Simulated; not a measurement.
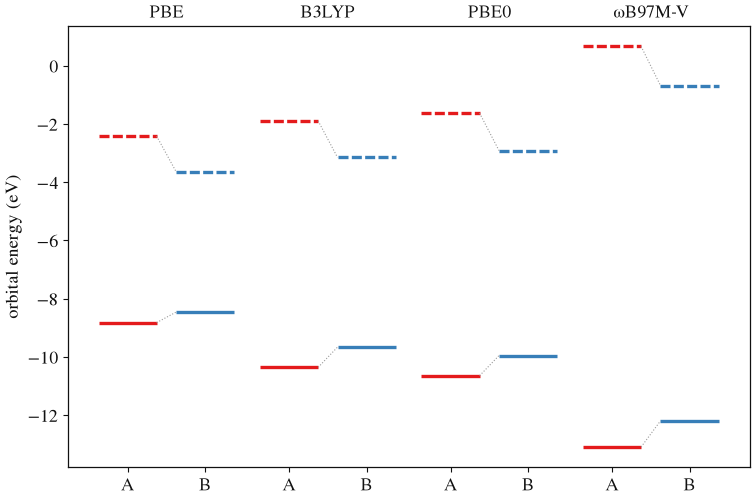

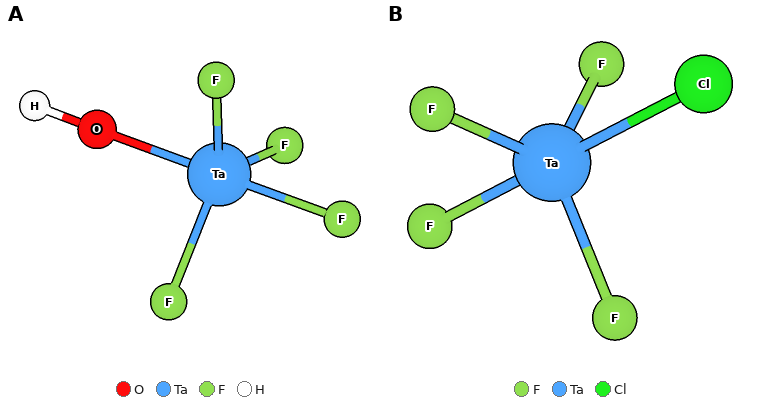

One change: A, TaHOF₄ (SMILES [OH][Ta]([F])([F])([F])[F]), becomes B, TaClF₄ (SMILES [F][Ta]([F])([F])([F])[Cl]). OH on Ta is replaced by Cl. HOMO (solid) and LUMO (dashed) computed in def2-TZVPP at PBE0-D4/def2-TZVP geometries, both minima by their frequencies, gas phase. Empty levels above zero depend strongly on the basis.

### What does the change do to HOMO and LUMO?

PBE: the HOMO rises by 0.36 eV, the LUMO falls by 1.22 eV, and the separation goes from 6.40 to 4.83 eV. B3LYP: the HOMO rises by 0.70 eV, the LUMO falls by 1.26 eV, and the separation goes from 8.47 to 6.52 eV. PBE0: the HOMO rises by 0.69 eV, the LUMO falls by 1.29 eV, and the separation goes from 9.02 to 7.04 eV. ωB97M-V: the HOMO rises by 0.90 eV, the LUMO falls by 1.35 eV, and the separation goes from 13.76 to 11.52 eV.

### Do the functionals agree on the effect?

They agree on the direction for both levels; the HOMO shift lies between 0.36 and 0.90 eV and the LUMO shift between −1.35 and −1.22 eV, while the separations themselves differ by up to 7.4 eV between functionals.

Note: core potentials past krypton; spin-orbit coupling is left out, and with Ta it can shift these values.
